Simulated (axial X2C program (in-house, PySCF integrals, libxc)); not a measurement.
# RgF⁻: relativistic diatomic calculation

System: RgF⁻. The reference is closed-shell RgF; the roots are the vertical energy changes on adding an electron to it, which gives states of RgF⁻. The distance is the PBE0 minimum at charge 0.
Method: EOM-EA-CCSD, two-component X2C with atomic mean-field Coulomb and Gaunt terms, Rg dyall-acv3z, F dyall-av3z (cores contracted) (axial X2C program (in-house, PySCF integrals, libxc)).

Key numbers:

| quantity | value |
| --- | --- |
| outcome | converged |
| HF energy of the reference RgF | −46186.64829 hartree |
| MP2 energy of the reference RgF | −46187.29862 hartree |
| CCSD energy of the reference RgF (with the MP2 share of the virtual spinors left out of the coupled-cluster step) | −46187.28573 hartree |
| CCSD(T) energy of the reference RgF | −46187.30019 hartree |
| T1 diagnostic (spinor form; for a closed shell √2 times the usual value) | 0.037 |
| hardware | 1 thread of Arm Neoverse N1, 16 GiB of memory available, shared host |
| wall time | 58 s |
| peak memory | 1.3 GiB |

Remarks:

Limits: some roots did not converge.

Input file:
```
{"zs": [111, 9], "q": -1, "bas": ["dyall-acv3z", "dyall-av3z"], "r0": 1.85, "eom": "ea", "thr": -2.0, "nmax": 92, "grid": [1, 0.96, 1.045, 0.92, 1.09, 1.15], "rq": 0}
```

The line is the task of a batch: nuclear charges, charge, bases, a first guess of the distance and further settings. This report covers the levels named above. The log is that of the reference distance 1.899 Å.

The run was one of a batch that the task file lists, launched with:
```bash
python <driver script> task.json out
```

Log:
```
two-component X2C + atomic mean field  HF
basis functions 277  fitting functions 1257  grid points 5076
iter        total energy     max residual
   1     -46177.591509693     2.61e+01
   2     -46186.535283695     8.57e-02
   3     -46186.568228444     1.02e-01
   4     -46186.646981549     5.10e-03
   5     -46186.647820559     1.82e-03
   6     -46186.648041103     1.22e-03
   7     -46186.648132961     7.89e-04
   8     -46186.648235833     3.72e-04
   9     -46186.648276662     2.49e-04
  10     -46186.648282893     2.16e-04
  11     -46186.648286541     1.28e-04
  12     -46186.648287503     4.77e-05
  13     -46186.648287611     1.95e-05
  14     -46186.648287641     4.84e-06
  15     -46186.648287644     1.15e-06
  16     -46186.648287645     6.12e-07
converged
one-electron -62592.01700391  Coulomb 16890.42932717  exact exchange -703.08153582  xc functional 0.00000000  nuclear repulsion 278.38232423  atomic mean-field constant -60.36139930
correlated 18  virtual 330  natural virtual 90  E(MP2) -0.650329110  MP2 remainder -0.131880038
iter   CCSD correlation   residual
   1     -0.484073925   1.76e-01
   2     -0.498751147   9.61e-02
   3     -0.504645408   3.80e-02
   4     -0.505346158   1.74e-02
   5     -0.505471733   7.30e-03
   6     -0.505538612   3.58e-03
   7     -0.505555529   1.70e-03
   8     -0.505554098   8.84e-04
   9     -0.505574841   4.96e-04
  10     -0.505566558   2.87e-04
  11     -0.505568994   1.70e-04
  12     -0.505567331   1.12e-04
  13     -0.505567032   6.65e-05
  14     -0.505567112   3.65e-05
  15     -0.505566958   1.97e-05
  16     -0.505566828   9.30e-06
  17     -0.505566677   5.29e-06
  18     -0.505566646   3.22e-06
  19     -0.505566601   1.92e-06
  20     -0.505566598   1.19e-06
(T) -0.014454337576596683  T1 0.0368  D1 0.0959  max T2 0.054
EOM-EA-CCSD roots
2*Omega      energy/Eh   energy/eV  one-particle weight
    1      -0.06258710     -1.7031      0.945
    1       0.00913361      0.2485      0.996
    1       0.01172276      0.3190      0.999
    1       0.02895564      0.7879      0.984
    1       0.03971798      1.0808      0.991
    3       0.01052858      0.2865      0.998
    3       0.04503951      1.2256      0.987
    3       0.10455904      2.8452      0.254
    3       0.10660150      2.9008      0.785
    5       0.10965504      2.9839      0.992
    5       0.11819566      3.2163      0.000  not converged
    7       0.11886020      3.2344      0.000
```

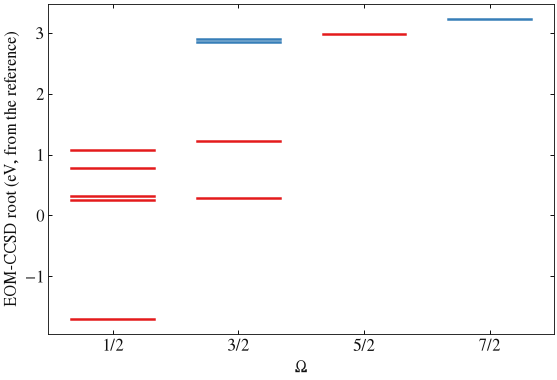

**Figure 1.** EOM-CCSD roots by Ω at 1.90 Å; roots whose one-particle weight is under 0.8 have the second colour. The lowest has Ω = 1/2 and lies at −1.703 eV, with one-particle weight 0.95. 3 of the 11 roots are less well described at this level.
